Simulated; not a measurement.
**Geometry relaxation, with input and output: BSiNH$_{6}$Cl$_{2}$O (part 1 of 4)**

System: BSiNH$_{6}$Cl$_{2}$O.
Method: RKS revPBE/def2-SVP.

The run did not end well. It belongs to a series of runs on one base structure; here: end point B relaxed.

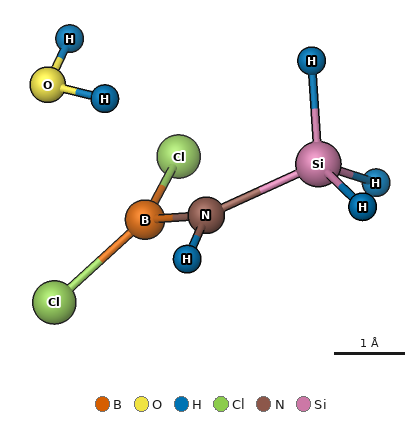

**Figure 1.** The starting structure (ball-and-stick view, seen at a tilt). Bond lengths as drawn: B–Cl 1.78 to 1.79 Å, B–N 1.49 Å, H–N 1.03 Å, H–O 0.98 to 0.99 Å, H–Si 1.50 to 1.51 Å and N–Si 1.79 Å.

## Outcome

| quantity | value |
| --- | --- |
| outcome | not converged |
| hardware | 4 threads of Arm Neoverse V2, 24 GiB of memory available, shared host |
| wall time | 72 s (CPU time 4.4 min) |
| peak memory | 0.19 GiB |

## Diagnosis

The run did not converge: “geometry relaxation did not converge after 50 steps: max|allowed force component| = 9.23e-2 eV/Å (threshold 3.0e-2). Raise `relax.max_steps` over both its present limit and 50, loosen `relax.f_tol`, or start from a geometry closer to equilibrium …” Its last values aren't those of a finished run.

## The input
```yaml
crystal:
  periodic: [false, false, false]
  atoms:
    - { symbol: B, position_ang: [0.262953, 0.40713, -0.305522] }
    - { symbol: O, position_ang: [-0.087261, -0.129276, 2.226528] }
    - { symbol: H, position_ang: [-1.051933, -0.259407, 2.144979] }
    - { symbol: Cl, position_ang: [1.633681, -0.690673, -0.576328] }
    - { symbol: Cl, position_ang: [-1.389918, -0.073817, -0.791734] }
    - { symbol: "N", position_ang: [0.501743, 1.831019, 0.068797] }
    - { symbol: H, position_ang: [1.489424, 2.063045, 0.225826] }
    - { symbol: Si, position_ang: [-0.62588, 3.209231, -0.071975] }
    - { symbol: H, position_ang: [-1.408496, 3.15765, -1.352599] }
    - { symbol: H, position_ang: [-1.59149, 3.243377, 1.089856] }
    - { symbol: H, position_ang: [0.229252, 4.450189, -0.02826] }
    - { symbol: H, position_ang: [0.007925, 0.839831, 2.038932] }
basis:
  gaussian: { orbitals: def2-SVP }
hamiltonian:
  xc: revpbe
relax:
  f_tol: 0.03
  max_steps: 50
```

Command:
```bash
dft run input.yaml --threads 4 --pin off --max-ram 5120MiB --backend cpu --events-out ev --progress --plain --runs-dir out
```

## The program's output
```
The last accepted step is kept in [file] (removed where the run ends without a failure and the disk answers)
Engine: dft, aarch64-unknown-linux-gnu
Functional definition: revPBE
  parameter kappa = 1.245
  parameter beta = 0.06672455060314922
  exchange = pbe_x(kappa = kappa, mu = beta*pi^2/3)
  correlation = pbe_c(beta = beta)
1403 factors; their error is unknown
mean field evaluation 1: about -37206.1698 eV, gradient 7.4e1 eV
mean field evaluation 2: about -37166.1433 eV, gradient 1.5e2 eV
mean field evaluation 4: about -37216.6170 eV, gradient 5.9e0 eV
mean field evaluation 8: about -37216.7042 eV, gradient 2.4e-1 eV
mean field evaluation 16: about -37216.6238 eV, gradient 1.9e-4 eV
mean field -37216.62375413 eV, -1367.6856966307 hartree, gradient 6.2e-5 eV, S^2 0.000000; 0 other end points of the search recorded, 0 dependent functions left out
the calculation of the forces begins
reference -37216.62380028 eV, -1367.6856983266 hartree; 37, 37 occupied and 89, 89 virtual orbitals, 1403 factors
relax step   1: F+E_penalty+E_count = -37216.62375413 eV  Δ(F+E_penalty+E_count) = +0.000e0 eV  max|allowed force component| = 1.676e0 eV/Å  Δτ_max = 0.0000 Å  (28 SCF iters, accepted)
these checks for a lower state are left out or cut short: starts, cluster_reference, orbital_swaps, neighbouring_geometries, increment
1403 factors; their error is unknown
mean field -37216.70601578 eV, -1367.6887196906 hartree, gradient 1.4e-5 eV, S^2 0.000000; 0 other end points of the search recorded, 0 dependent functions left out
[... from here on the field's lines of each further geometry are left out, up to the last ...]
relax step   2: F+E_penalty+E_count = -37216.70601578 eV  Δ(F+E_penalty+E_count) = -8.226e-2 eV  max|allowed force component| = 9.906e-1 eV/Å  Δτ_max = 0.1548 Å  (30 SCF iters, accepted)
relax step   3: F+E_penalty+E_count = -37216.69423211 eV  Δ(F+E_penalty+E_count) = +1.178e-2 eV  max|allowed force component| = 1.469e0 eV/Å  Δτ_max = 0.1953 Å  (35 SCF iters, rejected (line search))
relax step   4: F+E_penalty+E_count = -37216.73878328 eV  Δ(F+E_penalty+E_count) = -3.277e-2 eV  max|allowed force component| = 3.580e-1 eV/Å  Δτ_max = 0.0938 Å  (30 SCF iters, accepted)
relax step   5: F+E_penalty+E_count = -37216.74940520 eV  Δ(F+E_penalty+E_count) = -1.062e-2 eV  max|allowed force component| = 4.709e-1 eV/Å  Δτ_max = 0.0981 Å  (30 SCF iters, accepted)
relax step   6: F+E_penalty+E_count = -37216.75083316 eV  Δ(F+E_penalty+E_count) = -1.428e-3 eV  max|allowed force component| = 4.105e-1 eV/Å  Δτ_max = 0.1500 Å  (29 SCF iters, accepted)
relax step   7: F+E_penalty+E_count = -37216.70301642 eV  Δ(F+E_penalty+E_count) = +4.782e-2 eV  max|allowed force component| = 1.917e0 eV/Å  Δτ_max = 0.1945 Å  (35 SCF iters, rejected (line search))
relax step   8: F+E_penalty+E_count = -37216.76242375 eV  Δ(F+E_penalty+E_count) = -1.159e-2 eV  max|allowed force component| = 1.030e-1 eV/Å  Δτ_max = 0.0972 Å  (30 SCF iters, accepted)
relax step   9: F+E_penalty+E_count = -37216.76598235 eV  Δ(F+E_penalty+E_count) = -3.559e-3 eV  max|allowed force component| = 1.237e-1 eV/Å  Δτ_max = 0.0876 Å  (29 SCF iters, accepted)
relax step  10: F+E_penalty+E_count = -37216.75432760 eV  Δ(F+E_penalty+E_count) = +1.165e-2 eV  max|allowed force component| = 8.132e-1 eV/Å  Δτ_max = 0.1463 Å  (29 SCF iters, rejected (line search))
relax step  11: F+E_penalty+E_count = -37216.76957572 eV  Δ(F+E_penalty+E_count) = -3.593e-3 eV  max|allowed force component| = 8.731e-2 eV/Å  Δτ_max = 0.0731 Å  (29 SCF iters, accepted)
relax step  12: F+E_penalty+E_count = -37216.77154540 eV  Δ(F+E_penalty+E_count) = -1.970e-3 eV  max|allowed force component| = 1.979e-1 eV/Å  Δτ_max = 0.0731 Å  (29 SCF iters, accepted)
relax step  13: F+E_penalty+E_count = -37216.76976661 eV  Δ(F+E_penalty+E_count) = +1.779e-3 eV  max|allowed force component| = 4.227e-1 eV/Å  Δτ_max = 0.1118 Å  (28 SCF iters, rejected (line search))
relax step  14: F+E_penalty+E_count = -37216.77299386 eV  Δ(F+E_penalty+E_count) = -1.448e-3 eV  max|allowed force component| = 9.106e-2 eV/Å  Δτ_max = 0.0559 Å  (29 SCF iters, accepted)
relax step  15: F+E_penalty+E_count = -37216.77359084 eV  Δ(F+E_penalty+E_count) = -5.970e-4 eV  max|allowed force component| = 1.082e-1 eV/Å  Δτ_max = 0.0541 Å  (29 SCF iters, accepted)
relax step  16: F+E_penalty+E_count = -37216.77422155 eV  Δ(F+E_penalty+E_count) = -6.307e-4 eV  max|allowed force component| = 2.391e-1 eV/Å  Δτ_max = 0.0821 Å  (29 SCF iters, accepted)
relax step  17: F+E_penalty+E_count = -37216.77834399 eV  Δ(F+E_penalty+E_count) = -4.122e-3 eV  max|allowed force component| = 6.835e-2 eV/Å  Δτ_max = 0.1266 Å  (28 SCF iters, accepted)
relax step  18: F+E_penalty+E_count = -37216.77943650 eV  Δ(F+E_penalty+E_count) = -1.093e-3 eV  max|allowed force component| = 3.675e-2 eV/Å  Δτ_max = 0.1064 Å  (29 SCF iters, accepted)
relax step  19: F+E_penalty+E_count = -37216.78043042 eV  Δ(F+E_penalty+E_count) = -9.939e-4 eV  max|allowed force component| = 4.945e-2 eV/Å  Δτ_max = 0.0484 Å  (29 SCF iters, accepted)
relax step  20: F+E_penalty+E_count = -37216.77718353 eV  Δ(F+E_penalty+E_count) = +3.247e-3 eV  max|allowed force component| = 3.523e-1 eV/Å  Δτ_max = 0.0840 Å  (29 SCF iters, rejected (line search))
relax step  21: F+E_penalty+E_count = -37216.77947833 eV  Δ(F+E_penalty+E_count) = +9.521e-4 eV  max|allowed force component| = 1.493e-1 eV/Å  Δτ_max = 0.0420 Å  (30 SCF iters, rejected (line search))
relax step  22: F+E_penalty+E_count = -37216.78083300 eV  Δ(F+E_penalty+E_count) = -4.026e-4 eV  max|allowed force component| = 2.392e-2 eV/Å  Δτ_max = 0.0203 Å  (30 SCF iters, accepted)
relax step  23: F+E_penalty+E_count = -37216.77726266 eV  Δ(F+E_penalty+E_count) = +3.570e-3 eV  max|allowed force component| = 4.506e-1 eV/Å  Δτ_max = 0.0976 Å  (29 SCF iters, rejected (line search))
relax step  24: F+E_penalty+E_count = -37216.78093136 eV  Δ(F+E_penalty+E_count) = -9.835e-5 eV  max|allowed force component| = 1.494e-1 eV/Å  Δτ_max = 0.0476 Å  (29 SCF iters, accepted)
relax step  25: F+E_penalty+E_count = -37216.78153860 eV  Δ(F+E_penalty+E_count) = -6.072e-4 eV  max|allowed force component| = 8.667e-2 eV/Å  Δτ_max = 0.0274 Å  (30 SCF iters, accepted)
relax step  26: F+E_penalty+E_count = -37216.78211391 eV  Δ(F+E_penalty+E_count) = -5.753e-4 eV  max|allowed force component| = 3.845e-2 eV/Å  Δτ_max = 0.0464 Å  (29 SCF iters, accepted)
relax step  27: F+E_penalty+E_count = -37216.78150537 eV  Δ(F+E_penalty+E_count) = +6.085e-4 eV  max|allowed force component| = 3.015e-1 eV/Å  Δτ_max = 0.1100 Å  (28 SCF iters, rejected (line search))
relax step  28: F+E_penalty+E_count = -37216.78130580 eV  Δ(F+E_penalty+E_count) = +8.081e-4 eV  max|allowed force component| = 1.173e-1 eV/Å  Δτ_max = 0.0502 Å  (29 SCF iters, rejected (line search))
relax step  29: F+E_penalty+E_count = -37216.78249803 eV  Δ(F+E_penalty+E_count) = -3.841e-4 eV  max|allowed force component| = 1.661e-2 eV/Å  Δτ_max = 0.0246 Å  (30 SCF iters, accepted)
relax step  30: F+E_penalty+E_count = -37216.78286453 eV  Δ(F+E_penalty+E_count) = -3.665e-4 eV  max|allowed force component| = 9.981e-2 eV/Å  Δτ_max = 0.0549 Å  (29 SCF iters, accepted)
relax step  31: F+E_penalty+E_count = -37216.78281802 eV  Δ(F+E_penalty+E_count) = +4.651e-5 eV  max|allowed force component| = 2.644e-1 eV/Å  Δτ_max = 0.0596 Å  (29 SCF iters, rejected (line search))
relax step  32: F+E_penalty+E_count = -37216.78335830 eV  Δ(F+E_penalty+E_count) = -4.938e-4 eV  max|allowed force component| = 4.385e-2 eV/Å  Δτ_max = 0.0298 Å  (29 SCF iters, accepted)
relax step  33: F+E_penalty+E_count = -37216.78415123 eV  Δ(F+E_penalty+E_count) = -7.929e-4 eV  max|allowed force component| = 3.259e-2 eV/Å  Δτ_max = 0.0422 Å  (29 SCF iters, accepted)
relax step  34: F+E_penalty+E_count = -37216.78489253 eV  Δ(F+E_penalty+E_count) = -7.413e-4 eV  max|allowed force component| = 1.515e-1 eV/Å  Δτ_max = 0.0628 Å  (29 SCF iters, accepted)
relax step  35: F+E_penalty+E_count = -37216.78519677 eV  Δ(F+E_penalty+E_count) = -3.042e-4 eV  max|allowed force component| = 2.971e-1 eV/Å  Δτ_max = 0.0731 Å  (29 SCF iters, accepted)
relax step  36: F+E_penalty+E_count = -37216.78812099 eV  Δ(F+E_penalty+E_count) = -2.924e-3 eV  max|allowed force component| = 1.793e-1 eV/Å  Δτ_max = 0.0627 Å  (29 SCF iters, accepted)
relax step  37: F+E_penalty+E_count = -37216.78844662 eV  Δ(F+E_penalty+E_count) = -3.256e-4 eV  max|allowed force component| = 1.289e-1 eV/Å  Δτ_max = 0.0114 Å  (30 SCF iters, accepted)
relax step  38: F+E_penalty+E_count = -37216.74772332 eV  Δ(F+E_penalty+E_count) = +4.072e-2 eV  max|allowed force component| = 1.498e0 eV/Å  Δτ_max = 0.1828 Å  (35 SCF iters, rejected (line search))
relax step  39: F+E_penalty+E_count = -37216.79042987 eV  Δ(F+E_penalty+E_count) = -1.983e-3 eV  max|allowed force component| = 8.234e-2 eV/Å  Δτ_max = 0.0648 Å  (29 SCF iters, accepted)
relax step  40: F+E_penalty+E_count = -37216.79228543 eV  Δ(F+E_penalty+E_count) = -1.856e-3 eV  max|allowed force component| = 2.363e-1 eV/Å  Δτ_max = 0.0954 Å  (29 SCF iters, accepted)
relax step  41: F+E_penalty+E_count = -37216.78427120 eV  Δ(F+E_penalty+E_count) = +8.014e-3 eV  max|allowed force component| = 8.019e-1 eV/Å  Δτ_max = 0.1452 Å  (29 SCF iters, rejected (line search))
relax step  42: F+E_penalty+E_count = -37216.79754503 eV  Δ(F+E_penalty+E_count) = -5.260e-3 eV  max|allowed force component| = 8.901e-2 eV/Å  Δτ_max = 0.0726 Å  (29 SCF iters, accepted)
relax step  43: F+E_penalty+E_count = -37216.80126858 eV  Δ(F+E_penalty+E_count) = -3.724e-3 eV  max|allowed force component| = 7.080e-2 eV/Å  Δτ_max = 0.0750 Å  (29 SCF iters, accepted)
relax step  44: F+E_penalty+E_count = -37216.80310844 eV  Δ(F+E_penalty+E_count) = -1.840e-3 eV  max|allowed force component| = 4.064e-1 eV/Å  Δτ_max = 0.1090 Å  (28 SCF iters, accepted)
relax step  45: F+E_penalty+E_count = -37216.79345618 eV  Δ(F+E_penalty+E_count) = +9.652e-3 eV  max|allowed force component| = 8.590e-1 eV/Å  Δτ_max = 0.1645 Å  (28 SCF iters, rejected (line search))
relax step  46: F+E_penalty+E_count = -37216.80948085 eV  Δ(F+E_penalty+E_count) = -6.372e-3 eV  max|allowed force component| = 1.298e-1 eV/Å  Δτ_max = 0.0822 Å  (29 SCF iters, accepted)
relax step  47: F+E_penalty+E_count = -37216.81135164 eV  Δ(F+E_penalty+E_count) = -1.871e-3 eV  max|allowed force component| = 1.277e-1 eV/Å  Δτ_max = 0.0658 Å  (29 SCF iters, accepted)
relax step  48: F+E_penalty+E_count = -37216.80653785 eV  Δ(F+E_penalty+E_count) = +4.814e-3 eV  max|allowed force component| = 5.600e-1 eV/Å  Δτ_max = 0.1248 Å  (29 SCF iters, rejected (line search))
the calculation of the forces begins
reference -37216.81463564 eV, -1367.6927113969 hartree; 37, 37 occupied and 89, 89 virtual orbitals, 1403 factors
relax step  49: F+E_penalty+E_count = -37216.81458876 eV  Δ(F+E_penalty+E_count) = -3.237e-3 eV  max|allowed force component| = 5.996e-2 eV/Å  Δτ_max = 0.0624 Å  (29 SCF iters, accepted)
these checks for a lower state are left out or cut short: starts, cluster_reference, orbital_swaps, neighbouring_geometries, increment
1403 factors; their error is unknown
mean field -37216.81671489 eV, -1367.6927878080 hartree, gradient 2.0e-5 eV, S^2 0.000000; 0 other end points of the search recorded, 0 dependent functions left out
the calculation of the forces begins
reference -37216.81676183 eV, -1367.6927895328 hartree; 37, 37 occupied and 89, 89 virtual orbitals, 1403 factors
relax step  50: F+E_penalty+E_count = -37216.81671489 eV  Δ(F+E_penalty+E_count) = -2.126e-3 eV  max|allowed force component| = 9.228e-2 eV/Å  Δτ_max = 0.0610 Å  (29 SCF iters, accepted)
```

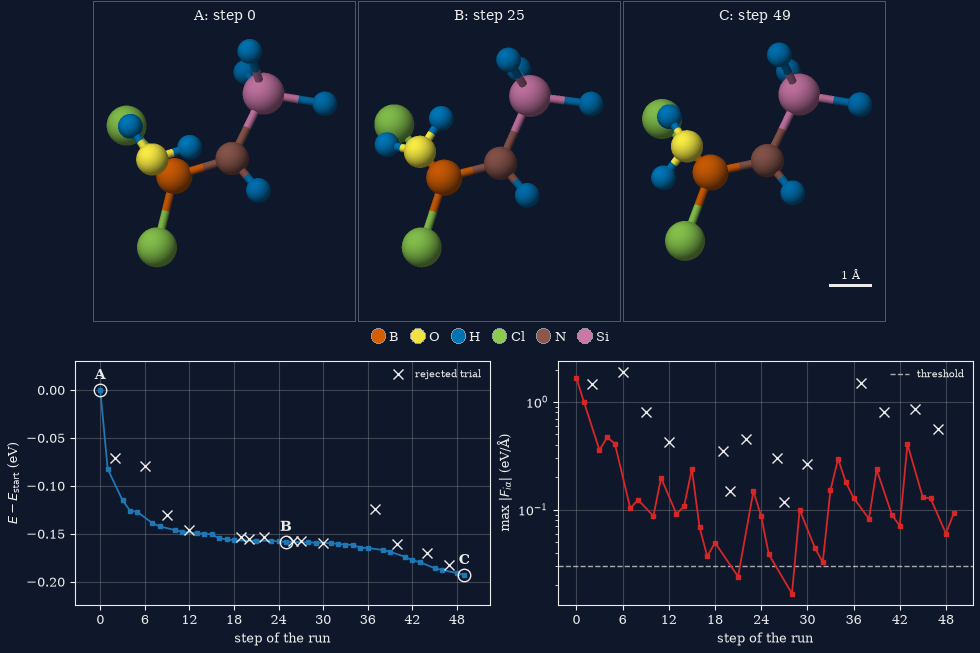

**Figure 2.** Frames of the relaxation (ball-and-stick view, seen at a tilt) above the curves, on which the letters mark them (the first geometry is step 0 here and step 1 in the log).

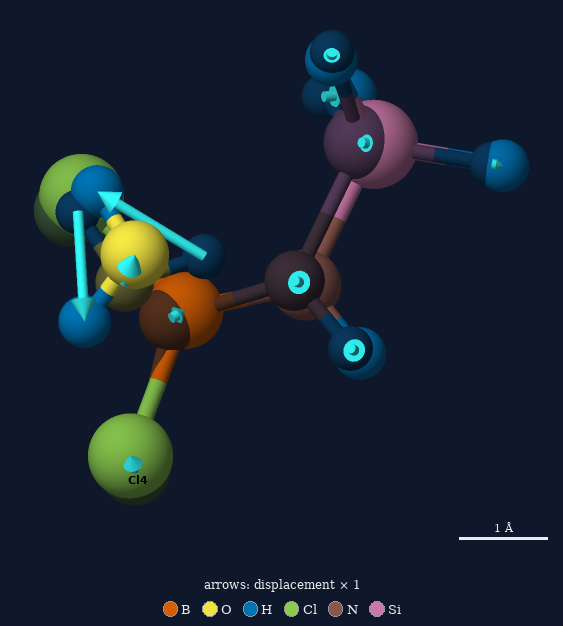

**Figure 3.** Start (faint) and end (solid) with the displacements as teal arrows, at true length (ball-and-stick view, seen at a tilt). The two geometries are laid on each other by the best rigid fit. The relaxation stopped without meeting its thresholds, so the last structure isn't shown to be converged. Over 49 geometry steps the energy falls by 0.193 eV. The largest force component goes from 1.7 to 0.092 eV/Å. The line search rejected the trial steps at points 2, 6, 9, 12, 19, 20, 22, 26 and more (counted from 0) and went back. H12 moves most after the best rigid fit: 1.44 Å. Largest moves by element: H 1.44 Å, O 0.53 Å, N 0.36 Å, Cl 0.25 Å, Si 0.20 Å, B 0.20 Å. Among the contacts that change: B1–N6 1.492 → 1.407 Å, O2–H12 0.992 → 0.978 Å, B1–Cl4 1.777 → 1.787 Å, Si8–H10 1.511 → 1.501 Å. Among the angles that change: Cl4–B1–Cl5 120.3° → 118.2°. (Atoms are counted from 1 in the order of the input.)
